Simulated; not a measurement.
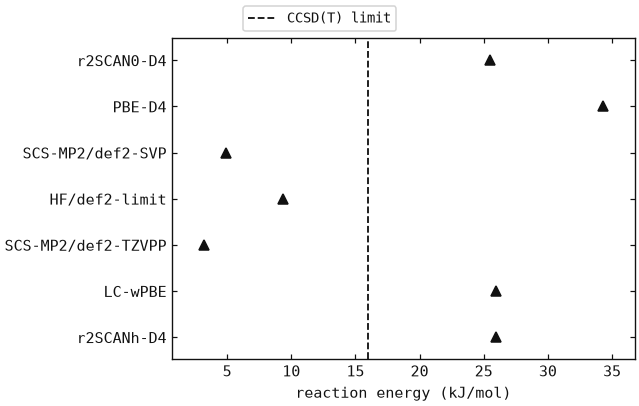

Electronic reaction energy of GeSiH₅Cl (Cl[SiH2][GeH3]) + CH₆BN (BNC) → CH₈BGeN (B[N](C)[GeH3]) + SiH₃Cl ([SiH3]Cl) (SMILES in brackets) at several levels (functionals in def2-TZVPP unless a basis is named), isolated molecules at PBE0-D4 triple-zeta geometries, minima by their frequencies, no zero-point or thermal terms. The line is frozen-core CCSD(T) at the basis limit (MP2 extrapolated from triple and quadruple zeta, plus CCSD(T) less MP2 in a smaller set). No dispersion term is added to LC-wPBE. The distance of SCS-MP2/def2-SVP and SCS-MP2/def2-TZVPP to the limit includes basis error. The limit lies 5.1 kJ/mol from CCSD(T)/def2-TZVPP, so the line itself is uncertain by a part of that.

**What do zero-point energy and temperature add?**

Zero-point change −7.3 kJ/mol; at 298.15 K and 1 bar the CCSD(T) limit plus thermal terms gives an enthalpy of reaction of 7.7 and a free energy of 13.4 kJ/mol (harmonic PBE0-D4 modes, ideal gas).

**Give the values.**

```
             level  kJ/mol  less CCSD(T) limit
        r2SCAN0-D4    25.5                 9.5
            PBE-D4    34.3                18.3
  SCS-MP2/def2-SVP     4.9               −11.1
     HF/def2-limit     9.4                −6.6
SCS-MP2/def2-TZVPP     3.2               −12.8
           LC-wPBE    25.9                 9.9
        r2SCANh-D4    25.9                 9.9
     CCSD(T) limit    16.0                 0.0
```

Caveats: no scalar relativity up to krypton; outer-core shells are correlated without core-valence functions, which makes the correlated values less sure.
